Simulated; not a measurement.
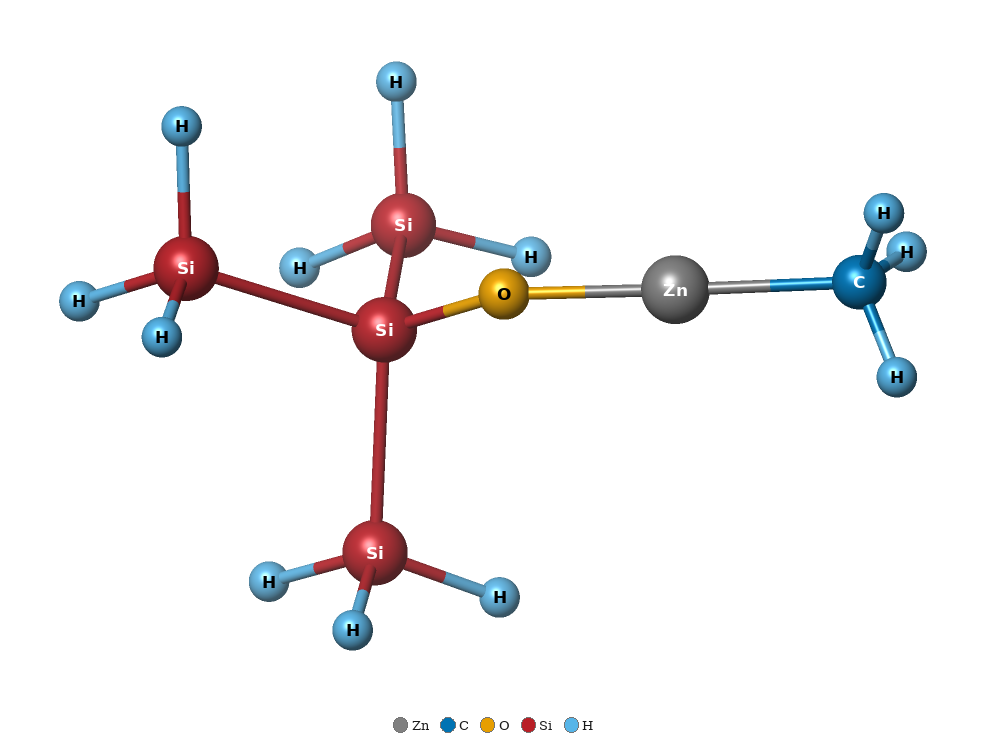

Computed geometry: PBE0-D4/def2-TZVP optimisation. Method: RKS PBE0-D4/def2-TZVP.

Computed properties:

The species is CH12OSi4Zn.
- dipole moment: 2.87 D
- harmonic zero-point energy: 301.8 kJ/mol
- dispersion correction: −46.8 kJ/mol

Cost: the PBE0-D4/def2-TZVP vibrational analysis behind this (19 atoms in its input) took 3.9 min on one NVIDIA H100 GPU, with 4 threads of AMD EPYC 7R13. The host and GPU were shared with other jobs. The program was a development build.
